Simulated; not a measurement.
# A vibronic line shape, S = 13.3

A model of a colour centre with displaced harmonic modes; the modes are chosen for illustration and stand for no material. The left panel shows two vibrations and how strongly an electronic transition excites each, the right one the spectrum that follows at 77 K. The transition without any vibration lies at 2.777 eV (dashed).

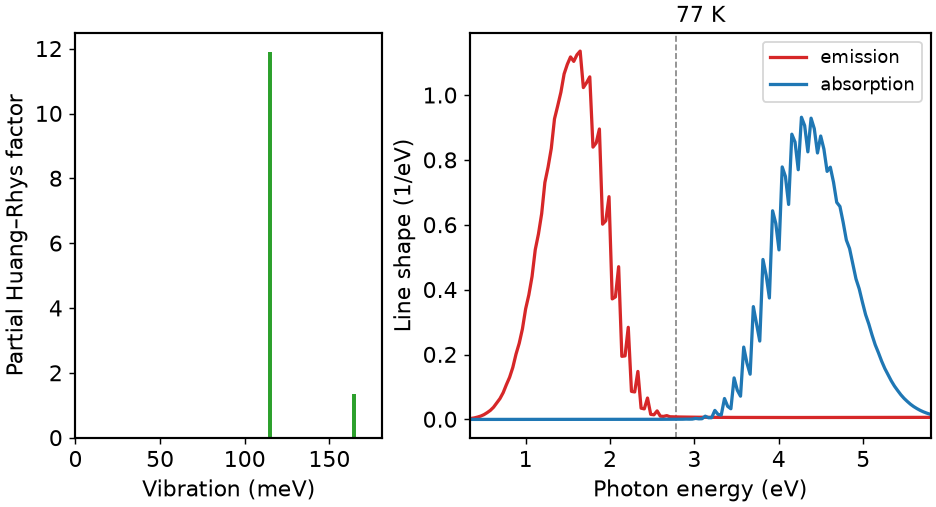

The Huang–Rhys factors add up to 13.26, the mean number of quanta that the transition leaves behind at low temperature. The mode at 115.0 meV carries the largest part of the relaxation energy, which is 1.59 eV in all. At absolute zero the zero-phonon line has a share exp(−13.26) = 1.7 × 10⁻⁶ of the line shape, before the factor of the photon energy that emission and absorption add, so the spectrum is all sideband. Emission peaks at 1.646 eV and absorption at 4.268 eV, on either side of the zero-phonon line.

Unless a measurement is named, the values are calculated.

Cost of the run (sum-sidebands (post-processing)): 0.83 s of wall time on 1 thread of Intel Xeon 6975P-C (Granite Rapids), shared host.
